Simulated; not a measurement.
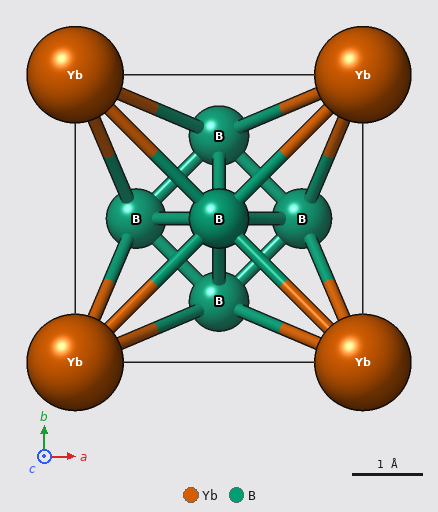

This is the input geometry for a relaxation of a crystal of YbB6 (a generated structure, set up in Pm-3m) (coarse preliminary run). The picture is a ball-and-stick view of the cell of the calculation, seen along the c axis.

These are results of DFT r2SCAN, scalar-relativistic, plane waves, PAW, not measurements.

Input
```yaml
crystal:
  lattice:
    - [4.15816834, 0.0, 0.0]
    - [0.0, 4.15816834, 0.0]
    - [0.0, 0.0, 4.15816834]
  atoms:
    - { symbol: Yb, position: [0.0, 0.0, 0.0] }
    - { symbol: B, position: [0.2117, 0.5, 0.5] }
    - { symbol: B, position: [0.7883, 0.5, 0.5] }
    - { symbol: B, position: [0.5, 0.5, 0.2117] }
    - { symbol: B, position: [0.5, 0.5, 0.7883] }
    - { symbol: B, position: [0.5, 0.2117, 0.5] }
    - { symbol: B, position: [0.5, 0.7883, 0.5] }
basis:
  ecutwfc: 500
kpoints:
  mp_grid: { grid: [6, 6, 6] }
hamiltonian:
  xc: r2scan
scf:
  occupations: { method: gaussian, width: 0.1 }
output:
  forces: true
  stress: true
  eigenvalues: true
relax:
  adjacent_minimum: "off"
  f_tol: 0.05
  max_steps: 80
  cell: { stress_tol: 0.5 }
```

Command:
```bash
dft run input.yaml --threads 8 --pin off --max-ram 14336MiB --backend cpu --events-out ev --progress --plain --runs-dir out
```

### Where does the relaxation end?

The largest moves relative to the cell, 0.046 Å, are those of B2, B3, B4, B5, B6 and B7. B3 goes along +a. Yb stays in place. Cell: a = b = c 4.158 → 4.112 Å (−1.1 %). Volume −3.3 %. Among the contacts that change: B2–B3 1.761 → 1.649 Å, Yb1–B2 3.069 → 3.022 Å, B2–B4 1.695 → 1.741 Å. The space group stays Pm-3m (No. 221). The energy falls by 56.6 meV per atom in 3 accepted moves (4 points after the start). Largest force component: 2.7 eV/Å at the start, 0.0094 eV/Å at the end. The pressure goes from −0.62 to −0.18 GPa. The SCF was repeated once at an unchanged geometry on a basis and grid sized afresh for the cell, which shifted the energy by less than 0.05 meV per atom at most.

Final geometry:

```
CELL_PARAMETERS angstrom
4.11170 0.00000 0.00000
0.00000 4.11170 0.00000
0.00000 0.00000 4.11170
ATOMIC_POSITIONS crystal
Yb 0.00000 0.00000 0.00000
B 0.20057 0.50000 0.50000
B 0.79943 0.50000 0.50000
B 0.50000 0.50000 0.20057
B 0.50000 0.50000 0.79943
B 0.50000 0.20057 0.50000
B 0.50000 0.79943 0.50000
```

After the run, drawn alike:

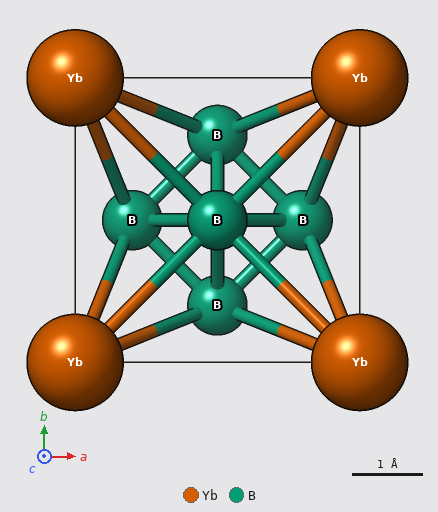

Limits of the set-up: 4f states are treated without a Hubbard U.

Time and hardware: the r2SCAN cell relaxation behind this (7 atoms in its input) took 6 s on 8 threads of Arm Neoverse V1, with a peak memory of 0.61 GiB. The host was shared, and the program was a development build.
